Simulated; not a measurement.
# Cl2H4InOSi with multiplicity 2: reaction (atom abstraction by a radical)

Wanted: the energy profile along the reaction (atom abstraction by a radical), from relaxed end points and a band of images. Meant to form: Cl2–Si6; to break: In1–Cl2. The start is a guess near the saddle point, from which both ends are pulled out.

All numbers below are computed with an electronic-structure code (UKS PBE/def2-SVP).

**1. The starting structure**

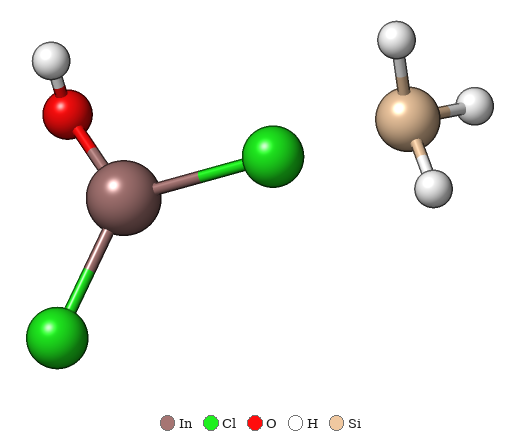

The starting structure, seen from a chosen angle (indium brown, chlorine green, oxygen red, hydrogen white, silicon light orange).

Structure file:

```xyz
9

In    0.0000    0.0000    0.0000
Cl    0.0000    0.0000    2.6900
Cl    2.1130    0.0000   -1.2200
O    -1.7233    0.0000   -0.9950
H    -2.2330   -0.8467   -0.7865
Si    0.0000    0.0000    5.1200
H    -0.7436   -1.1581    5.6074
H     1.3747   -0.0649    5.6074
H    -0.6311    1.2230    5.6074
```

**2. Pulling towards end A**

Springs on the bonds that form and break draw the guess towards this end; the thresholds are loose.

Input file input.yaml:

```yaml
crystal:
  periodic: [false, false, false]
  atoms:
    - { symbol: In, position_ang: [0.0, 0.0, 0.0] }
    - { symbol: Cl, position_ang: [0.0, 0.0, 2.69] }
    - { symbol: Cl, position_ang: [2.113, 0.0, -1.22] }
    - { symbol: O, position_ang: [-1.7233, 0.0, -0.995] }
    - { symbol: H, position_ang: [-2.233, -0.8467, -0.7865] }
    - { symbol: Si, position_ang: [0.0, 0.0, 5.12] }
    - { symbol: H, position_ang: [-0.7436, -1.1581, 5.6074] }
    - { symbol: H, position_ang: [1.3747, -0.0649, 5.6074] }
    - { symbol: H, position_ang: [-0.6311, 1.223, 5.6074] }
magnetization:
  spin_polarized: true
  initial_magnetization: 1
basis:
  gaussian: { orbitals: def2-SVP }
hamiltonian:
  xc: pbe
relax:
  f_tol: 0.15
  max_steps: 25
  restrain:
    - { distance: [1, 5], at: 3.33, k: 30.0 }
    - { distance: [0, 1], at: 2.44, k: 30.0 }
```

Started as:

```
> dft run input.yaml --threads 4 --pin off --max-ram 5120MiB --backend cpu --events-out ev --progress --plain --runs-dir out
```

Log:

```text
Warning: RAYON_NUM_THREADS=4 ignored (pool sized by the plan → 4); use --threads N
The last accepted step is kept in <dir> (removed where the run ends without a failure and the disk answers)
Engine: dft, aarch64-unknown-linux-gnu
Functional definition: PBE
  parameter kappa = 0.804
  parameter beta = 0.06672455060314922
  exchange = pbe_x(kappa = kappa, mu = beta*pi^2/3)
  correlation = pbe_c(beta = beta)
1277 factors; their error is unknown
mean field evaluation 1: about -40173.2147 eV, gradient 4.5e1 eV
mean field evaluation 2: about -40016.4028 eV, gradient 1.3e2 eV
mean field evaluation 4: about -40179.8119 eV, gradient 1.7e1 eV
mean field evaluation 8: about -40181.7207 eV, gradient 3.0e-1 eV
mean field evaluation 16: about -40181.6572 eV, gradient 1.3e-3 eV
mean field -40181.65715186 eV, -1476.6486642256 hartree, gradient 2.0e-5 eV, S^2 0.752710; 0 other end points of the search recorded, 0 dependent functions left out
the calculation of the forces begins
reference -40181.65720653 eV, -1476.6486662346 hartree; 41, 40 occupied and 73, 74 virtual orbitals, 1277 factors
relax step   1: F+E_penalty+E_count = -40181.65715186 eV  Δ(F+E_penalty+E_count) = +0.000e0 eV  max|allowed force component| = 1.642e0 eV/Å  E_restraint = 13.08750000 eV  max|allowed force component, restraints' pulls added| = 3.286e1 eV/Å  Δτ_max = 0.0000 Å  (33 SCF iters, accepted)
  distance Cl 1 - Si 5 = 2.4300 Å
  distance In 0 - Cl 1 = 2.6900 Å
these checks for a lower state are left out or cut short: starts, cluster_reference, orbital_swaps, neighbouring_geometries, increment
1277 factors; their error is unknown
mean field -40181.29283434 eV, -1476.6352758034 hartree, gradient 1.9e-5 eV, S^2 0.754817; 0 other end points of the search recorded, 0 dependent functions left out
the calculation of the forces begins
reference -40181.29288941 eV, -1476.6352778272 hartree; 41, 40 occupied and 73, 74 virtual orbitals, 1277 factors
relax step   2: F+E_penalty+E_count = -40181.29283434 eV  Δ(F+E_penalty+E_count) = +3.643e-1 eV  max|allowed force component| = 1.455e0 eV/Å  E_restraint = 4.47125676 eV  max|allowed force component, restraints' pulls added| = 1.693e1 eV/Å  Δτ_max = 0.1949 Å  (38 SCF iters, accepted)
  distance Cl 1 - Si 5 = 2.7858 Å
  distance In 0 - Cl 1 = 2.4836 Å
these checks for a lower state are left out or cut short: starts, cluster_reference, orbital_swaps, neighbouring_geometries, increment
1277 factors; their error is unknown
mean field evaluation 32: about -40181.2082 eV, gradient 2.5e-2 eV
mean field -40181.14241854 eV, -1476.6297481249 hartree, gradient 2.0e-5 eV, S^2 0.754269; 0 other end points of the search recorded, 0 dependent functions left out
the calculation of the forces begins
reference -40181.14247461 eV, -1476.6297501854 hartree; 41, 40 occupied and 73, 74 virtual orbitals, 1277 factors
relax step   3: F+E_penalty+E_count = -40181.14241854 eV  Δ(F+E_penalty+E_count) = +1.504e-1 eV  max|allowed force component| = 8.397e-1 eV/Å  E_restraint = 0.50873945 eV  max|allowed force component, restraints' pulls added| = 4.343e0 eV/Å  Δτ_max = 0.1951 Å  (39 SCF iters, accepted)
  distance Cl 1 - Si 5 = 3.1574 Å
  distance In 0 - Cl 1 = 2.3758 Å
these checks for a lower state are left out or cut short: starts, cluster_reference, orbital_swaps, neighbouring_geometries, increment
1277 factors; their error is unknown
mean field -40181.30226035 eV, -1476.6356222031 hartree, gradient 1.8e-5 eV, S^2 0.753327; 0 other end points of the search recorded, 0 dependent functions left out
the calculation of the forces begins
reference -40181.30231758 eV, -1476.6356243062 hartree; 41, 40 occupied and 73, 74 virtual orbitals, 1277 factors
relax step   4: F+E_penalty+E_count = -40181.30226035 eV  Δ(F+E_penalty+E_count) = -1.598e-1 eV  max|allowed force component| = 6.463e-1 eV/Å  E_restraint = 0.17106853 eV  max|allowed force component, restraints' pulls added| = 2.550e0 eV/Å  Δτ_max = 0.2000 Å  (38 SCF iters, accepted)
  distance Cl 1 - Si 5 = 3.2291 Å
  distance In 0 - Cl 1 = 2.4051 Å
these checks for a lower state are left out or cut short: starts, cluster_reference, orbital_swaps, neighbouring_geometries, increment
1277 factors; their error is unknown
mean field -40181.26429302 eV, -1476.6342269292 hartree, gradient 1.0e-5 eV, S^2 0.752832; 0 other end points of the search recorded, 0 dependent functions left out
the calculation of the forces begins
reference -40181.26435082 eV, -1476.6342290533 hartree; 41, 40 occupied and 73, 74 virtual orbitals, 1277 factors
relax step   5: F+E_penalty+E_count = -40181.26429302 eV  Δ(F+E_penalty+E_count) = +3.797e-2 eV  max|allowed force component| = 1.392e0 eV/Å  E_restraint = 0.00333961 eV  max|allowed force component, restraints' pulls added| = 1.392e0 eV/Å  Δτ_max = 0.1916 Å  (39 SCF iters, accepted)
  distance Cl 1 - Si 5 = 3.3302 Å
  distance In 0 - Cl 1 = 2.4251 Å
these checks for a lower state are left out or cut short: starts, cluster_reference, orbital_swaps, neighbouring_geometries, increment
1277 factors; their error is unknown
mean field -40181.34562235 eV, -1476.6372157272 hartree, gradient 9.2e-6 eV, S^2 0.752992; 0 other end points of the search recorded, 0 dependent functions left out
the calculation of the forces begins
reference -40181.34567993 eV, -1476.6372178432 hartree; 41, 40 occupied and 73, 74 virtual orbitals, 1277 factors
relax step   6: F+E_penalty+E_count = -40181.34562235 eV  Δ(F+E_penalty+E_count) = -8.133e-2 eV  max|allowed force component| = 5.026e-1 eV/Å  E_restraint = 0.00274354 eV  max|allowed force component, restraints' pulls added| = 5.026e-1 eV/Å  Δτ_max = 0.2000 Å  (33 SCF iters, accepted)
  distance Cl 1 - Si 5 = 3.3265 Å
  distance In 0 - Cl 1 = 2.4269 Å
these checks for a lower state are left out or cut short: starts, cluster_reference, orbital_swaps, neighbouring_geometries, increment
1277 factors; their error is unknown
mean field evaluation 64: about -40181.3636 eV, gradient 1.0e-3 eV
mean field -40181.36359951 eV, -1476.6378763755 hartree, gradient 2.5e-5 eV, S^2 0.752973; 0 other end points of the search recorded, 0 dependent functions left out
the calculation of the forces begins
reference -40181.36365692 eV, -1476.6378784853 hartree; 41, 40 occupied and 73, 74 virtual orbitals, 1277 factors
relax step   7: F+E_penalty+E_count = -40181.36359951 eV  Δ(F+E_penalty+E_count) = -1.798e-2 eV  max|allowed force component| = 3.430e-1 eV/Å  E_restraint = 0.00303469 eV  max|allowed force component, restraints' pulls added| = 5.243e-2 eV/Å  Δτ_max = 0.1150 Å  (32 SCF iters, accepted)
  distance Cl 1 - Si 5 = 3.3247 Å
  distance In 0 - Cl 1 = 2.4268 Å
1277 factors; their error is unknown
mean field -40181.36359951 eV, -1476.6378763755 hartree, gradient 2.5e-5 eV, S^2 0.752973; 2 other end points of the search recorded, 0 dependent functions left out
the calculation of the forces begins
reference -40181.36365692 eV, -1476.6378784853 hartree; 41, 40 occupied and 73, 74 virtual orbitals, 1277 factors
Total energy: -40181.36365692 eV, -1476.6378784853 hartree
Atom 0 at     0.066600    -0.126967    -0.264085 Å, force    -0.033821    -0.031355     0.342966 eV/Å
Atom 1 at     0.063647    -0.221760     2.160872 Å, force    -0.009946     0.036463    -0.214075 eV/Å
Atom 2 at     2.086458     0.198395    -1.429185 Å, force    -0.002814     0.003789     0.007801 eV/Å
Atom 3 at    -1.637259    -0.302820    -1.327867 Å, force    -0.008645    -0.007906     0.015178 eV/Å
Atom 4 at    -2.383504    -0.459931    -0.712716 Å, force     0.048629     0.014775     0.000401 eV/Å
Atom 5 at    -0.008319    -0.006427     5.477787 Å, force     0.018415    -0.019351    -0.150563 eV/Å
Atom 6 at    -0.768731    -1.195670     5.992866 Å, force    -0.000984    -0.001749     0.001956 eV/Å
Atom 7 at     1.428725    -0.019644     5.916423 Å, force    -0.007330    -0.000379    -0.001161 eV/Å
Atom 8 at    -0.690917     1.288123     5.816604 Å, force    -0.003504     0.005712    -0.002501 eV/Å
Dipole moment:    -0.339447    -0.052794     0.339856 e Å
```

Run time: 19 s. Hardware: 4 threads of Arm Neoverse V1, shared host; peak memory 0.21 GiB.

Relaxation path:

```csv
step,energy from step 1 (eV),largest force component (eV/Å)
1,0.0000,1.6418
2,0.3643,1.4546
3,0.5147,0.8397
4,0.3549,0.6463
5,0.3929,1.3920
6,0.3115,0.5026
7,0.2936,0.3430
```

Step 1 is the start. Energies and forces in the table leave out the springs, which the log lists apart; the run stops on the force with the springs' pull added.

After: Bond lengths: In1–Cl2 2.427 Å, In1–Cl3 2.354 Å, In1–O4 2.016 Å, O4–H5 0.980 Å, Si6–H7 1.503 Å, Si6–H8 1.503 Å, Si6–H9 1.502 Å. Angles: Cl2–In1–Cl3 120.1°, Cl2–In1–O4 121.5°, Cl3–In1–O4 118.4°, In1–O4–H5 109.0°, H7–Si6–H8 112.1°, H7–Si6–H9 112.0°, H8–Si6–H9 112.1°.

Pairs that crossed the distance rule for bonds on the way: moved apart Cl2–Si6.

**3. End point A**

It starts where the restrained run ended.

Input file input.yaml:

```yaml
crystal:
  periodic: [false, false, false]
  atoms:
    - { symbol: In, position_ang: [0.0666, -0.126967, -0.264085] }
    - { symbol: Cl, position_ang: [0.063647, -0.22176, 2.160872] }
    - { symbol: Cl, position_ang: [2.086458, 0.198395, -1.429185] }
    - { symbol: O, position_ang: [-1.637259, -0.30282, -1.327867] }
    - { symbol: H, position_ang: [-2.383504, -0.459931, -0.712716] }
    - { symbol: Si, position_ang: [-0.008319, -0.006427, 5.477787] }
    - { symbol: H, position_ang: [-0.768731, -1.19567, 5.992866] }
    - { symbol: H, position_ang: [1.428725, -0.019644, 5.916423] }
    - { symbol: H, position_ang: [-0.690917, 1.288123, 5.816604] }
magnetization:
  spin_polarized: true
  initial_magnetization: 1
basis:
  gaussian: { orbitals: def2-SVP }
hamiltonian:
  xc: pbe
relax:
  f_tol: 0.03
  max_steps: 50
```

Started as:

```
> dft run input.yaml --threads 4 --pin off --max-ram 5120MiB --backend cpu --events-out ev --progress --plain --runs-dir out
```

Log (excerpt; [...] marks lines left out):

```text
Warning: RAYON_NUM_THREADS=4 ignored (pool sized by the plan → 4); use --threads N
[...]
[... 1 set-up line as earlier in the session ...]
[...]
1277 factors; their error is unknown
[...]
mean field -40181.36361647 eV, -1476.6378769988 hartree, gradient 1.6e-5 eV, S^2 0.752973; 1 other end points of the search recorded, 0 dependent functions left out
[...]
reference -40181.36367385 eV, -1476.6378791074 hartree; 41, 40 occupied and 73, 74 virtual orbitals, 1277 factors
[...]
relax step  25: F+E_penalty+E_count = -40182.39083396 eV  Δ(F+E_penalty+E_count) = -7.709e-3 eV  max|allowed force component| = 2.072e-1 eV/Å  Δτ_max = 0.0600 Å  (30 SCF iters, accepted)
[...]
relax step  32: F+E_penalty+E_count = -40182.48762104 eV  Δ(F+E_penalty+E_count) = -1.876e-2 eV  max|allowed force component| = 1.869e-1 eV/Å  Δτ_max = 0.1977 Å  (31 SCF iters, accepted)
relax step  33: F+E_penalty+E_count = -40182.50728207 eV  Δ(F+E_penalty+E_count) = -1.966e-2 eV  max|allowed force component| = 8.830e-2 eV/Å  Δτ_max = 0.1951 Å  (32 SCF iters, accepted)
```

**4. The output, continued: end point A relaxed**

Output, continued (excerpt; [...] marks lines left out):

```text
relax step  34: F+E_penalty+E_count = -40182.52537799 eV  Δ(F+E_penalty+E_count) = -1.810e-2 eV  max|allowed force component| = 7.243e-2 eV/Å  Δτ_max = 0.1970 Å  (31 SCF iters, accepted)
[...]
relax step  38: F+E_penalty+E_count = -40182.55349940 eV  Δ(F+E_penalty+E_count) = -7.506e-3 eV  max|allowed force component| = 3.129e-1 eV/Å  Δτ_max = 0.1354 Å  (31 SCF iters, accepted)
[...]
Atom 5 at     0.145714    -0.067224     4.350906 Å, force    -0.002972    -0.011808    -0.024364 eV/Å
Atom 6 at    -0.433590    -0.324743     5.710637 Å, force     0.001548     0.001435    -0.004669 eV/Å
Atom 7 at     1.586562    -0.459877     4.306199 Å, force    -0.020975     0.006096     0.003533 eV/Å
Atom 8 at    -0.112109     1.338634     3.917525 Å, force     0.003606    -0.017240     0.006265 eV/Å
Dipole moment:    -0.203171    -0.463798     0.237389 e Å
```

Wall time 2 min (4 threads of Arm Neoverse V1, shared host); peak memory 0.21 GiB.

The steps of the relaxation, one in 2:

```csv
step,energy from step 1 (eV),largest force component (eV/Å)
1,0.0000,0.3429
3,-0.1509,1.5277
5,-0.6183,1.6106
7,-0.9472,0.2764
9x,-0.9724,0.2942
11,-0.9904,0.0475
13,-0.9930,0.0519
15,-0.9969,0.2285
17,-1.0047,0.2059
19,-1.0103,0.0989
21,-1.0114,0.1334
23,-1.0169,0.1390
25,-1.0272,0.2072
27,-1.0542,0.1518
29,-1.0775,0.1400
31,-1.1052,0.1676
33,-1.1437,0.0883
35,-1.1698,0.2292
37,-1.1824,0.2203
39,-1.1985,0.3421
41,-1.2166,0.1717
43,-1.2223,0.0538
45,-1.2247,0.0479
47,-1.2259,0.0559
49,-1.2267,0.0244
```

Step 1 is the start. 2 steps were tried and not accepted (9, 12; marked x where the table lists them).

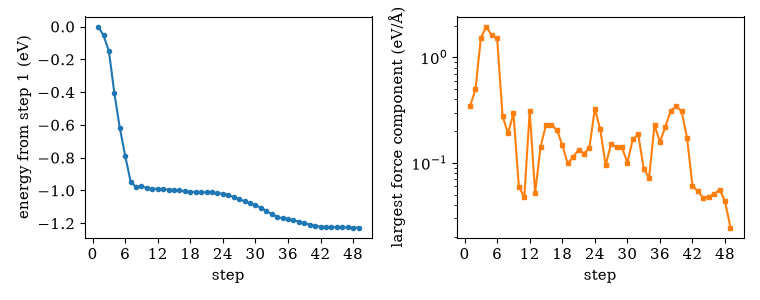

How energy and force went from step to step.

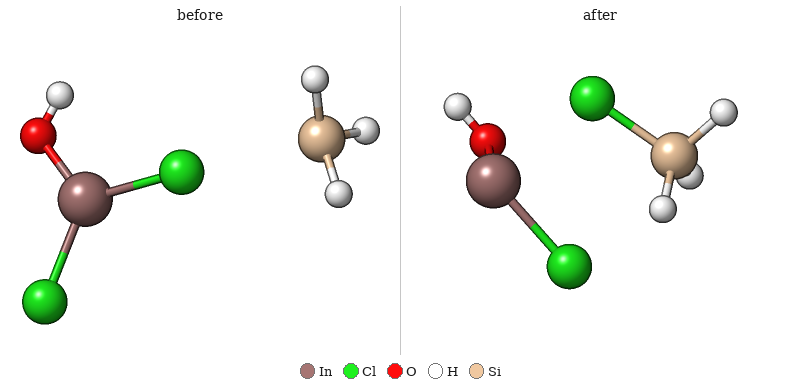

Before and after, at one scale.

After: Bond lengths: In1–Cl3 2.443 Å, In1–O4 2.064 Å, O4–H5 0.979 Å, Cl2–Si6 2.130 Å, Si6–H7 1.500 Å, Si6–H8 1.494 Å, Si6–H9 1.494 Å. Angles: Cl3–In1–O4 112.3°, In1–O4–H5 109.7°, Cl2–Si6–H7 103.6°, Cl2–Si6–H8 108.5°, Cl2–Si6–H9 108.6°, H7–Si6–H8 110.8°, H7–Si6–H9 111.0°, H8–Si6–H9 113.9°.

Pairs that crossed the distance rule for bonds on the way: came closer Cl2–Si6; moved apart In1–Cl2.

(Continued in part 2 of 3.)
